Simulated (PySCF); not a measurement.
**C₄H₁₂NOSi (charge −1): NMR shielding calculation**

C₄H₁₂NOSi, charge −1, SMILES CC(C)(C)N[SiH-]O, computed with GIAO PBE0/pcseg-1 NMR shielding, non-relativistic, gas phase (PySCF 2.14.0).

The geometry comes from this level: GFN2-xTB. Figures and captions count atoms from 1; the log counts them from 0 in places.

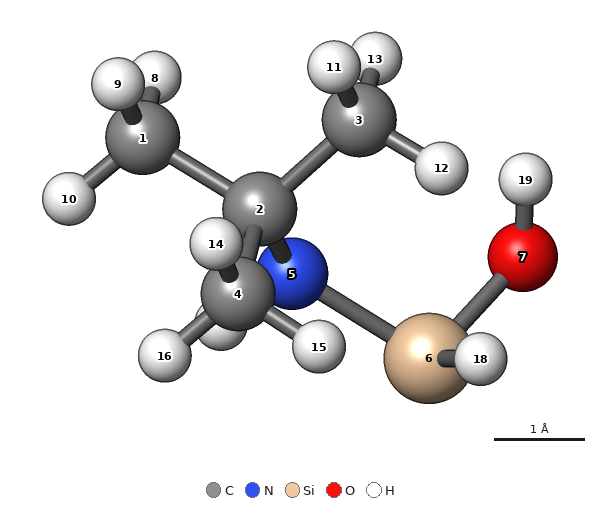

The structure as given in the input (ball-and-stick view, seen at a tilt; atoms are numbered from 1 in the order of the input).

### Input file
```
{"job": {"kind": "nmr", "xc": "PBE0", "basis": "pcseg-1", "pop": false}, "charge": -1, "multiplicity": 1}
C     -1.817308    -0.425491    -0.556209
C     -0.418881    -0.148504     0.043017
C     -0.114976     1.344343    -0.120239
C     -0.472791    -0.480885     1.554717
N      0.563514    -0.929399    -0.649758
Si     2.359350    -0.831725    -0.427407
O      2.836354     0.295894    -1.590926
H     -1.809587    -0.210669    -1.623881
H     -2.581047     0.190258    -0.077289
H     -2.082480    -1.474607    -0.422396
H     -0.880049     1.952471     0.367639
H      0.848091     1.569191     0.328236
H     -0.081634     1.601757    -1.178228
H     -1.201980     0.139025     2.080207
H      0.514725    -0.319291     1.979500
H     -0.733166    -1.530585     1.695127
H      0.281823    -1.902071    -0.638759
H      2.423107     0.082016     0.871877
H      2.311054     1.099400    -1.633919
```

The first line tells a small driver script what to run in PySCF; the rest is the geometry in Å.

Run as:
```bash
OMP_NUM_THREADS=1 python <driver script> task.json out
```

### The program's output
```
coarse grid: 15560 points
cycle   1  E = -578.4098920394  dE =  5.425e-01  |g| = 8.460e-01  |ddm| = 4.135e+00
cycle   2  E = -578.2449955298  dE =  1.649e-01  |g| = 1.255e+00  |ddm| = 2.675e+00
cycle   3  E = -578.5747653048  dE = -3.298e-01  |g| = 1.178e-01  |ddm| = 1.635e+00
cycle   4  E = -578.5777419072  dE = -2.977e-03  |g| = 4.054e-02  |ddm| = 1.677e-01
cycle   5  E = -578.5781025982  dE = -3.607e-04  |g| = 1.167e-02  |ddm| = 5.273e-02
cycle   6  E = -578.5781344708  dE = -3.187e-05  |g| = 4.224e-03  |ddm| = 2.014e-02
cycle   7  E = -578.5781383461  dE = -3.875e-06  |g| = 8.042e-04  |ddm| = 5.288e-03
final grid: 143424 points
cycle   8  E = -578.6302957073  dE = -7.596e-05  |g| = 9.893e-03  |ddm| = 6.096e-02
cycle   9  E = -578.6302784445  dE =  1.726e-05  |g| = 1.310e-02  |ddm| = 2.429e-02
cycle  10  E = -578.6303201501  dE = -4.171e-05  |g| = 1.551e-03  |ddm| = 1.492e-02
cycle  11  E = -578.6303206577  dE = -5.075e-07  |g| = 3.435e-04  |ddm| = 1.874e-03
cycle  12  E = -578.6303206836  dE = -2.590e-08  |g| = 9.726e-05  |ddm| = 5.523e-04
cycle  13  E = -578.6303206857  dE = -2.178e-09  |g| = 3.285e-05  |ddm| = 1.740e-04
cycle  14  E = -578.6303206860  dE = -2.551e-10  |g| = 5.609e-06  |ddm| = 4.656e-05
```

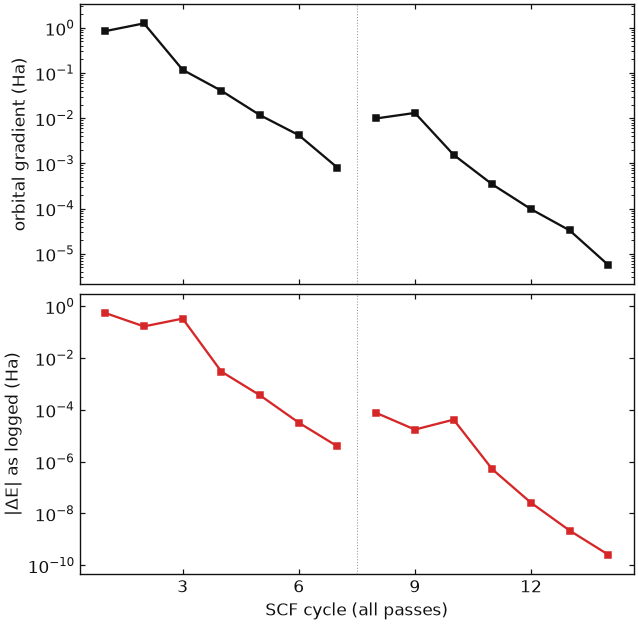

Convergence of the self-consistent field: orbital gradient and size of the energy change against the SCF cycle. The dotted line marks the change from a coarse to the final integration grid. The first 7 cycles use a coarse grid, the final grid takes over at cycle 8, and the field converges after 14 cycles in all.

```
converged SCF energy = -578.6303206860

GIAO shielding tensors (ppm)
atom      isotropic    diamagn.    paramagn.     s11        s22        s33       span
  0 C      153.935     248.600     -94.664    132.150    137.428    192.229     60.079
  1 C      139.050     237.708     -98.658    122.688    132.925    161.536     38.848
  2 C      164.953     249.070     -84.118    142.015    159.900    192.942     50.928
  3 C      160.362     248.814     -88.452    135.931    152.589    192.567     56.637
  4 N      166.565     318.727    -152.161    119.347    175.649    204.700     85.354
  5 Si     334.854     878.985    -544.131    222.650    330.683    451.229    228.579
  6 O      271.553     390.403    -118.849    214.252    266.636    333.772    119.520
  7 H       30.659      31.526      -0.867     27.897     28.614     35.466      7.570
  8 H       30.755      31.918      -1.163     26.905     28.512     36.847      9.942
  9 H       31.031      32.199      -1.168     28.499     28.876     35.718      7.220
 10 H       31.719      32.609      -0.890     27.909     29.848     37.400      9.491
 11 H       28.688      32.567      -3.879     24.427     28.552     33.084      8.657
 12 H       30.994      32.609      -1.615     27.701     29.390     35.889      8.188
 13 H       31.354      32.385      -1.030     27.267     29.023     37.772     10.505
 14 H       29.293      31.918      -2.624     24.841     29.113     33.925      9.084
 15 H       31.400      32.387      -0.987     28.952     29.185     36.062      7.110
 16 H       31.026      35.986      -4.960     23.253     32.045     37.780     14.527
 17 H       24.551      32.700      -8.149     22.689     24.050     26.915      4.226
 18 H       31.596      33.996      -2.400     22.618     31.010     41.161     18.543
```

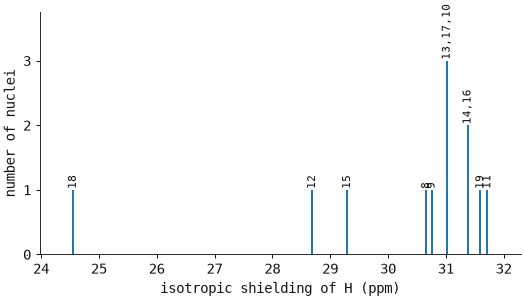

Isotropic shieldings of the hydrogen nuclei in this fixed geometry, labelled by atom number; shielding grows to the right, so chemical shift grows to the left. The least shielded is H18 (24.6 ppm), the most shielded H11 (31.7 ppm).

### Key numbers

```csv
quantity,value
outcome,converged
total energy,−578.630321 hartree
HOMO,0.52 eV
LUMO,4.64 eV
"isotropic shielding, C",139.0 to 165.0 ppm
"isotropic shielding, N",166.6 ppm
"isotropic shielding, Si",334.9 ppm
"isotropic shielding, O",271.6 ppm
"isotropic shielding, H",24.6 to 31.7 ppm
hardware,"1 CPU thread, shared host"
wall time,23 s
peak memory,0.78 GiB
```

The highest filled orbital lies above zero: either the extra electron isn't bound at this level, or the self-interaction error of the functional lifts the level.

Hardware used: one thread of Arm Neoverse V1. The machine was shared with other jobs.
